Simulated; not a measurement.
## Run report: CdBr₂, single-point calculation

- system: CdBr₂ (Fm-3m, 3 atoms in the cell)
- method: independent-particle optics of PBE with spin-orbit coupling bands, plane waves, PAW

The structure was built on a prototype by a generator. The geometry comes from this level: r2SCAN.

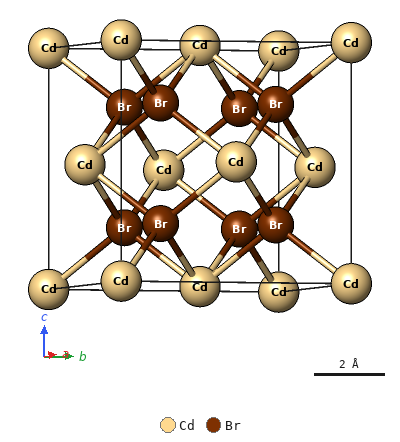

*The input geometry (ball-and-stick view of the cell 4 times as large as that of the calculation, set on its symmetry axes, seen at an oblique angle). An atom can appear more than once, as a periodic image.*

Near neighbours in the periodic cell (some may lie outside the picture): Cd has 8 Br at 3.01 Å; Br has 4 Cd at 3.01 Å.

Input
```yaml
crystal:
  lattice:
    - [0.0, 3.4704294216, 3.4704294216]
    - [3.4704294216, 0.0, 3.4704294216]
    - [3.4704294216, 3.4704294216, 0.0]
  atoms:
    - { symbol: Cd, position: [0.0, 0.0, 0.0] }
    - { symbol: Br, position: [0.25, 0.25, 0.25] }
    - { symbol: Br, position: [0.75, 0.75, 0.75] }
kpoints:
  mp_grid: { grid: [4, 4, 4] }
hamiltonian:
  xc: pbe
scf:
  occupations: { method: fermi_dirac, width: 0.02 }
  n_extra_bands: 28
magnetization:
  noncollinear: true
  spin_orbit: true
output:
  optics: { e_range: [0, 12], de: 0.05, sigma: 0.1, bands: scf }
```

Run as:
```bash
dft run input.yaml --threads 4 --pin off --max-ram 3686MiB --backend cpu --events-out ev --progress --plain --runs-dir out
```

Output
```
scf.n_extra_bands = 28 over 34 filled bands (N_el = 34.0): the run solves 62 bands
Engine: dft, aarch64-unknown-linux-gnu
Pseudopotentials: kind: paw_fr
Pseudopotential: Cd, paw_fr, valence charge 20, recommended cutoff 420 eV (normal), Cd.paw#standard-fr
Pseudopotential: Br, paw_fr, valence charge 7, recommended cutoff 420 eV (normal), Br.paw#standard-fr
Functional definition: PBE
  parameter kappa = 0.804
  parameter beta = 0.06672455060314922
  exchange = pbe_x(kappa = kappa, mu = beta*pi^2/3)
  correlation = pbe_c(beta = beta)
non-collinear run that drives no moment, with spin-orbit: no starting moment large enough to seed its density (crystal.atoms[].spin), no starting occupations that ask for one, no magnetisation constraint and no magnetic field, so the semilocal B_xc is pinned to zero
Crystal: 3 atoms, lattice volume = 83.595 Å³
Basis set: ecut = 420 eV, 1639 PW (Γ)
Bands: 62, of which v1, the nominal top of the filled ones, is band 34 counted from 1 (33 counted from 0)
Symmetry: 48 space group operations + 48 with time reversal
Magnetic group: BNS 225.117 (UNI 1619), of the structure as read, at distance tolerance 4.4e-5 Å
k-points: 8 of 64
Projection manifold: j_resolved (fully-relativistic pseudo-atomic orbitals)
Non-local potential: Cd, projectors of the file, l = 0: 3, l = 1: 4, l = 2: 4, l = 3: 2
Non-local potential: Br, projectors of the file, l = 0: 2, l = 1: 4, l = 2: 4
PAW form: soft (Blöchl's): semilocal exchange-correlation on the pseudo side does not see the compensation charge
PAW one-centre angular grid: Cd, 590 points (default); XC on 64 Gauss nodes
PAW one-centre angular grid: Br, 110 points (default); XC on 64 Gauss nodes
Initial density: superposition of atomic densities (chi_scale 0.1, normalization cell, long waves kept (reshape's long-wave potential 0.00 eV rms))
Initial wavefunctions: pseudopotential atomic-orbital guess
Functional: x = pbe(κ = 0.804, μ = 0.2195149727645171), c = pbe(β = 0.06672455060314922)
SCF iter   1: F=—  HF=-13826.850596 eV  |F-HF|=—  |Δ(HF+E_count)|=         —  Δρ=5.46e-2  dr2=2.46e0  dr2_m=0.00e0 (ungated)  ethr=3.10e-3  |M|=0.00e0 ∫|m|=0.00e0 μB  |m|>n=0.0e0 m-floor=0.0e0 τ_xc=0.0e0  β_m=0.30  ⟨swp⟩=7.0  Hψ=1213  notcnv=0  defer=100
preconditioner: auto → none  [insulator: Δε(μ)=1.123 eV  Ē_g=17.434 eV  σ=0.020 eV  W_gap=0.75  n_scr=14 (ndim 8)  ℏωp=20.7 eV  f_vac=0.079  D(μ)=1.26/eV (n_scr^D=8)  ε∞_Penn≈2.4]
SCF iter   2: F=—  HF=-13826.002221 eV  |F-HF|=—  |Δ(HF+E_count)|=   8.48e-1  Δρ=1.86e-2  dr2=2.00e-1  dr2_m=0.00e0 (ungated)  ethr=3.10e-3  |M|=0.00e0 ∫|m|=0.00e0 μB  |m|>n=0.0e0 m-floor=0.0e0 τ_xc=0.0e0  β_m=0.35  ⟨swp⟩=2.1  Hψ=404  notcnv=0  defer=170
SCF iter   3: F=—  HF=-13825.955506 eV  |F-HF|=—  |Δ(HF+E_count)|=   4.67e-2  Δρ=8.40e-3  dr2=2.05e-2  dr2_m=0.00e0 (ungated)  ethr=5.87e-4  |M|=0.00e0 ∫|m|=0.00e0 μB  |m|>n=0.0e0 m-floor=0.0e0 τ_xc=0.0e0  β_m=0.55  ⟨swp⟩=2.0  Hψ=293  notcnv=0  defer=170
SCF iter   4: F=—  HF=-13825.958260 eV  |F-HF|=—  |Δ(HF+E_count)|=   2.75e-3  Δρ=1.61e-3  dr2=1.16e-3  dr2_m=0.00e0 (ungated)  ethr=6.03e-5  |M|=0.00e0 ∫|m|=0.00e0 μB  |m|>n=0.0e0 m-floor=0.0e0 τ_xc=0.0e0  β_m=0.55  ⟨swp⟩=2.4  Hψ=378  notcnv=0  defer=170
SCF iter   5: F=—  HF=-13825.958391 eV  |F-HF|=—  |Δ(HF+E_count)|=   1.31e-4  Δρ=1.77e-4  dr2=1.35e-5  dr2_m=0.00e0 (ungated)  ethr=3.42e-6  |M|=0.00e0 ∫|m|=0.00e0 μB  |m|>n=0.0e0 m-floor=0.0e0 τ_xc=0.0e0  β_m=0.75  ⟨swp⟩=2.5  Hψ=278  notcnv=0  defer=170
SCF iter   6: F=—  HF=-13825.958404 eV  |F-HF|=—  |Δ(HF+E_count)|=   1.35e-5  Δρ=6.80e-5  dr2=2.58e-6  dr2_m=0.00e0 (ungated)  ethr=3.96e-8  |M|=0.00e0 ∫|m|=0.00e0 μB  |m|>n=0.0e0 m-floor=0.0e0 τ_xc=0.0e0  β_m=0.84  ⟨swp⟩=2.0  Hψ=299  notcnv=0  defer=170
SCF iter   7: F=—  HF=-13825.958438 eV  |F-HF|=—  |Δ(HF+E_count)|=   3.32e-5  Δρ=7.61e-6  dr2=4.36e-8  dr2_m=0.00e0 (ungated)  ethr=7.58e-9  |M|=0.00e0 ∫|m|=0.00e0 μB  |m|>n=0.0e0 m-floor=0.0e0 τ_xc=0.0e0  β_m=0.85  ⟨swp⟩=2.6  Hψ=309  notcnv=0  defer=170
SCF iter   8: F=—  HF=-13825.958438 eV  |F-HF|=—  |Δ(HF+E_count)|=   1.11e-8  Δρ=1.04e-6  dr2=5.36e-10  dr2_m=0.00e0 (ungated)  ethr=1.28e-10  |M|=0.00e0 ∫|m|=0.00e0 μB  |m|>n=0.0e0 m-floor=0.0e0 τ_xc=0.0e0  β_m=0.92  ⟨swp⟩=2.1  Hψ=264  notcnv=0  defer=170
SCF iter   9: F=-13825.958438 eV  HF=-13825.958438 eV  |F-HF|=0.00e0  |Δ(HF+E_count)|=  2.91e-11  Δρ=9.95e-8  dr2=3.73e-12  dr2_m=0.00e0 (ungated)  ethr=1.00e-12  |M|=0.00e0 ∫|m|=0.00e0 μB  |m|>n=0.0e0 m-floor=0.0e0 τ_xc=0.0e0  ⟨swp⟩=12.5  Hψ=1568  notcnv=0
SCF 1 converged in 9 iterations: F = -13825.958438 eV  dr2 = 3.73e-12
  greatest PAW one-centre occupation: 1.000 electrons in one spin orbital (limit 2), on the Cd atom at site 0 (counted from 0), in its partial waves of l = 0
```

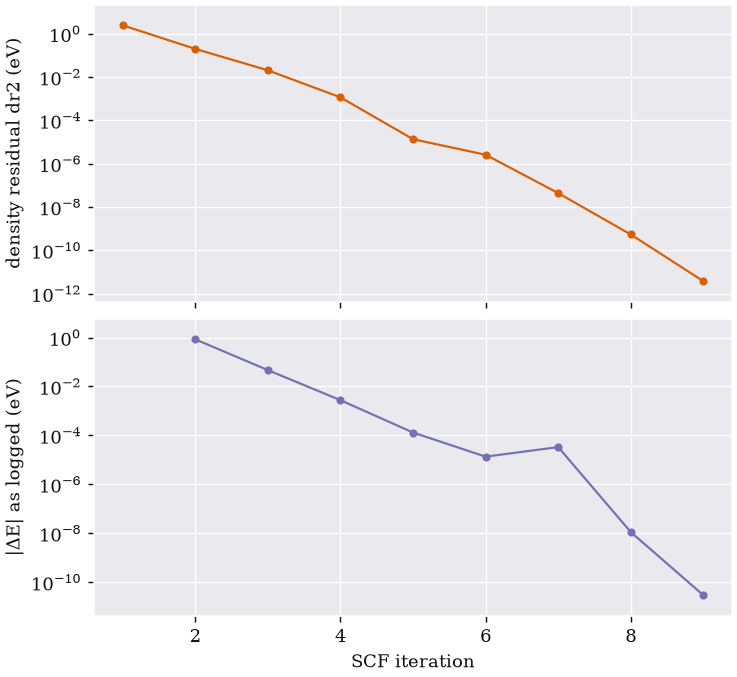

*Convergence of the self-consistent field: density residual dr2 and size of the energy change against the SCF iteration.*

The residual falls at every step.

```
Optics k sum: 0 of 8 k-points
Optics k sum: 1 of 8 k-points
Optics k sum: 2 of 8 k-points
Optics k sum: 3 of 8 k-points
Optics k sum: 4 of 8 k-points
Optics k sum: 5 of 8 k-points
Optics k sum: 6 of 8 k-points
Optics k sum: 7 of 8 k-points
Optics k sum: 8 of 8 k-points
Optics k sum: 0 of 8 k-points
Optics k sum: 1 of 8 k-points
Optics k sum: 2 of 8 k-points
Optics k sum: 3 of 8 k-points
Optics k sum: 4 of 8 k-points
Optics k sum: 5 of 8 k-points
Optics k sum: 6 of 8 k-points
Optics k sum: 7 of 8 k-points
Optics k sum: 8 of 8 k-points
SCF converged after 9 iterations
Magnetization: |M| = 0.0000 μB,  M = (+0.0000, +0.0000, +0.0000) μB
Absolute magnetization: 0.0000 μB (∫|m|)
  site 0: m = (+0.0000, +0.0000, +0.0000) μB, |m| = 0.0000 μB  (R = 1.24 Å)
  site 1: m = (+0.0000, +0.0000, +0.0000) μB, |m| = 0.0000 μB  (R = 1.24 Å)
  site 2: m = (+0.0000, +0.0000, +0.0000) μB, |m| = 0.0000 μB  (R = 1.24 Å)
Free energy (F): -13825.958438 eV
Harris-Foulkes:  -13825.958438 eV  (|F-HF|=0.00e0)
Internal energy: -13825.958416 eV  (E = F + TS)
E sigma→0 (E₀):  -13825.958427 eV
Entropy (-TS):   -0.000021 eV (-0.007 meV/atom)
Fermi energy:    5.658537 eV
--- Per-component energies (eV) ---
  E_band       = -552.387644
  E_kinetic    = 771.170758
  E_local      = -4577.394431  (includes V_loc(G=0)·N_el)
  E_nonlocal   = 174.505056
  E_hartree    = 2035.978434
  E_xc         = -704.044079
  E_vxc        = -426.591419  (∫ρ·V_xc dr)
  E_paw        = -8581.106417  (= ΣΔE_a)
  E_vpaw       = -566.034489  (= ΣTr[D̂ρ^β])
  E_aug_tail   = 0.000013  (compensation charges beyond the density's cutoff)
  E_ewald      = -2945.067750
  E_smearing   = -0.000021  (= −TS)
  E_closure    = -0.000000  (closes the sum)
  Σ components = -13825.958438   (vs F -13825.958438, Δ=0.00e0)
--- Band table (eV; the first three rows and the last of 8) ---
  k-point 0: bands = ["-96.2699", "-96.2699", "-61.3914", "-61.3914", "-55.5759", "-55.5759", "-55.5759", "-55.5759", "-9.0365", "-9.0365", "-7.6704", "-7.6704", "-2.7085", "-2.7085", "-2.7085", "-2.7085", "-2.1334", "-2.1334", "-1.9692", "-1.9692", "-1.9692", "-1.9692", "3.0779", "3.0779", "3.4633", "3.4633", "3.4633", "3.4633", "4.1834", "4.1834", "4.7284", "4.7284", "4.7284", "4.7284", "5.7824", "5.7824", "9.9794", "9.9794", "10.2790", "10.2790", "10.2790", "10.2790", "13.5920", "13.5920", "13.5920", "13.5920", "13.9738", "13.9738", "19.9684", "19.9684", "20.4363", "20.4363", "20.4363", "20.4363", "21.9879", "21.9879", "21.9879", "21.9879", "22.0412", "22.0412", "23.5429", "23.5429"]
  k-point 1: bands = ["-96.2699", "-96.2699", "-61.3914", "-61.3914", "-55.5759", "-55.5759", "-55.5759", "-55.5759", "-8.8322", "-8.8322", "-7.8871", "-7.8871", "-2.6975", "-2.6975", "-2.6228", "-2.6228", "-2.0646", "-2.0646", "-1.9464", "-1.9464", "-1.9181", "-1.9181", "2.5116", "2.5116", "3.1083", "3.1083", "3.4116", "3.4116", "3.5348", "3.5348", "4.1015", "4.1015", "4.3973", "4.3973", "7.5867", "7.5867", "10.7574", "10.7574", "10.9526", "10.9526", "11.1270", "11.1270", "14.4908", "14.4908", "14.5376", "14.5376", "15.6472", "15.6472", "17.4131", "17.4131", "18.3095", "18.3095", "18.4041", "18.4041", "20.8058", "20.8058", "21.0271", "21.0271", "21.1093", "21.1093", "22.4354", "22.4354"]
  k-point 2: bands = ["-96.2699", "-96.2699", "-61.3914", "-61.3914", "-55.5759", "-55.5759", "-55.5759", "-55.5759", "-8.3917", "-8.3917", "-8.3280", "-8.3280", "-2.6882", "-2.6882", "-2.5615", "-2.5615", "-2.0456", "-2.0456", "-1.9206", "-1.9206", "-1.8340", "-1.8340", "1.9389", "1.9389", "2.9230", "2.9230", "3.2647", "3.2647", "3.4059", "3.4059", "3.7918", "3.7918", "4.0494", "4.0494", "8.4684", "8.4684", "12.1403", "12.1403", "12.4185", "12.4185", "12.4665", "12.4665", "14.8239", "14.8239", "15.2003", "15.2003", "15.2524", "15.2524", "17.5042", "17.5042", "17.5887", "17.5887", "17.6591", "17.6591", "18.0278", "18.0278", "18.0774", "18.0774", "21.5854", "21.5854", "22.0331", "22.0331"]
  k-point 7: bands = ["-96.2699", "-96.2699", "-61.3914", "-61.3914", "-55.5759", "-55.5759", "-55.5759", "-55.5759", "-8.3263", "-8.3263", "-8.3254", "-8.3254", "-2.6226", "-2.6226", "-2.5725", "-2.5725", "-1.9539", "-1.9539", "-1.8910", "-1.8910", "-1.8871", "-1.8871", "0.8026", "0.8026", "1.7764", "1.7764", "3.3720", "3.3720", "3.3849", "3.3849", "5.3155", "5.3155", "5.4733", "5.4733", "7.9682", "7.9682", "11.7947", "11.7947", "12.2832", "12.2832", "12.4569", "12.4569", "14.6190", "14.6190", "16.0663", "16.0663", "16.1324", "16.1324", "16.8390", "16.8390", "17.0967", "17.0967", "17.1040", "17.1040", "19.5906", "19.5906", "19.6867", "19.6867", "21.7321", "21.7321", "21.7793", "21.7793"]
```

File optics_head.txt
```
# E[eV]	eps2_xx	eps2_yy	eps2_zz	eps2_xy	eps2_xz	eps2_yz	eps1_xx	eps1_yy	eps1_zz	eps1_xy	eps1_xz	eps1_yz	loss_summed_bands_xx	loss_summed_bands_yy	loss_summed_bands_zz
# format = dft-optics/6
# eps_inf(xx yy zz) = 6.161685 6.161685 6.161685
# eps_inf_bands = summed_by_request
# eps_inf_summed_bands(xx yy zz) = 6.161685 6.161685 6.161685
# k_sum = mesh_cells
# eps2_relative_error = 0.0058
# eps_inf_relative_error = 0.0056
# f_sum_n_eff(xx yy zz) = 15.549114 15.549114 15.549114 of n_electrons = 34.000000
# f_sum_n_eff_momentum_only(xx yy zz) = 13.844974 13.844974 13.844974
# loss_f_sum_n_eff(xx yy zz) = 15.549895 15.549895 15.549895
# perfect_screening_sum(xx yy zz) = 0.837707 0.837707 0.837707
# perfect_screening_sum_on_rows(xx yy zz) = 0.837707 0.837707 0.837707
# the maxima of the summed bands' own loss function (the loss_summed_bands columns) are measured between the rows too: peak_sampling_summed_bands says what part of their heights the rows count for, and missed_extrema_summed_bands lists those of which they count for under four fifths, the half width
# peak_sampling_summed_bands_xx(least_part_sampled least_sampled_at_ev n_extrema n_missed) = 9.982829e-1 8.0732005878694 9 0
# peak_sampling_summed_bands_yy(least_part_sampled least_sampled_at_ev n_extrema n_missed) = 9.982829e-1 8.073200587869408 9 0
# peak_sampling_summed_bands_zz(least_part_sampled least_sampled_at_ev n_extrema n_missed) = 9.982829e-1 8.07320058786941 9 0
# n_bands = 62
# the loss_summed_bands columns' heights are not shown to be converged in n_bands (the SCF's count)
# valid_up_to_ev = 15.178966
# least_direct_gap_ev = 1.054038e0 at k(fractional) = 0.000000 0.000000 0.000000, k_point = 0, channel = 0, bands = 33 34 (counted from 0)
# evaluated_top_ev = 120.650000
# all_electron_strengths = true
```

Results in brief

| quantity | value |
| --- | --- |
| outcome | converged |
| space group (tolerance 0.01 Å) | Fm-3m (225) |
| electrons treated | 34 |
| free energy | −13825.9584 eV |
| Fermi energy | 5.659 eV |
| band gap | 0.28 eV |
| net moment of the cell | 0.00 μB |
| integrated absolute moment | 0.00 μB |
| hardware | 4 threads of Arm Neoverse V1, 24 GiB of memory available, shared host |
| wall time | 19 s (CPU time 57 s) |
| peak memory | 0.71 GiB |
